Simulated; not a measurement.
# Into the barrier: SrNbO₃/MgO/SrNbO₃

The density of states of SrNbO₃/MgO/SrNbO₃, layer by layer along the current (PBE). Dotted lines bound the barrier, the dashed one is the Fermi level; the scale's end colour stands for higher values too. The parts are SrNbO3 perovskite (001), MgO rock salt (001) sqrt2 x sqrt2 and SrNbO3 perovskite (001). To fit on one net, parts of the stack are strained in the plane by up to 4.5 %. The stack stands between vacuum, so its outermost layers are free surfaces.

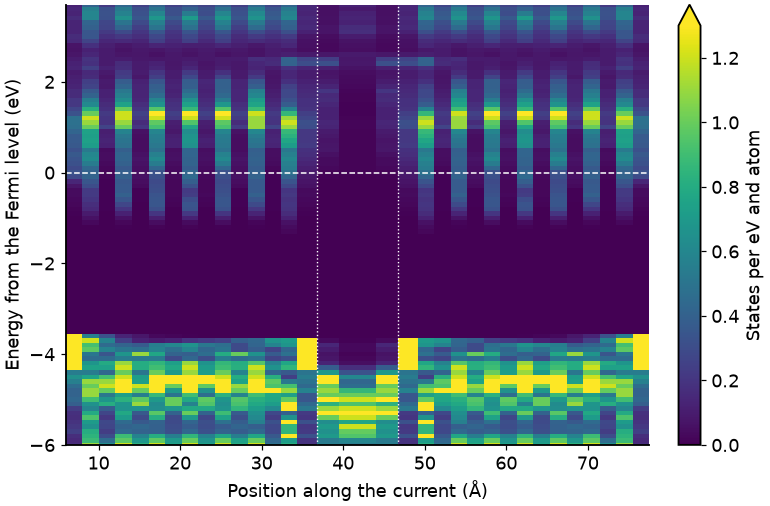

Within 0.15 eV of the Fermi level the layers inside both electrodes have about 0.40 (Nb/O) and 0.013 to 0.050 (O/Sr) states per eV and atom; the barrier's first layer has 0.018 (Mg/O), its last one 0.018 (Mg/O), and those between them about 0.0065. Only some of the empty bands were computed, so the map stops below the last of them and may lack states near its top.

The run (SCF, transmission and DOS, PBE, Sr8Mg4Nb7O26, 90 atoms, k-mesh 8×8×1, cutoff 420 eV) took 31 s on 1 × NVIDIA GB200 (shared by up to 2 runs) with 8 threads of Arm Neoverse V2, shared host.
